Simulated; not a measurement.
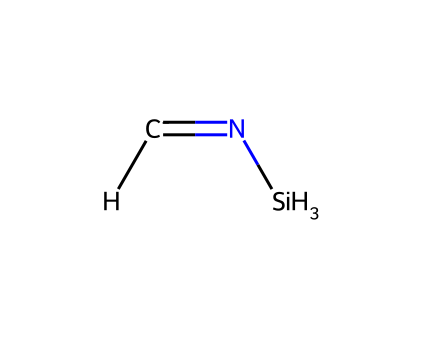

Charge −1, singlet. The geometry was computed by an optimisation with PBE0-D4/def2-TZVPD. No frequency run is at hand to confirm it as a minimum. Properties computed with RKS PBE-D4/def2-TZVPPD.

What does the calculation give?

The species is CH4NSi(-) (`[H]/[C-]=N\[SiH3]`).
- dispersion correction: −14.4 kJ/mol

The PBE-D4/def2-TZVPPD run behind this (7 atoms in its input) took 2.2 s on 2 threads of Arm Neoverse V1. The host was shared, and the program was a development build.
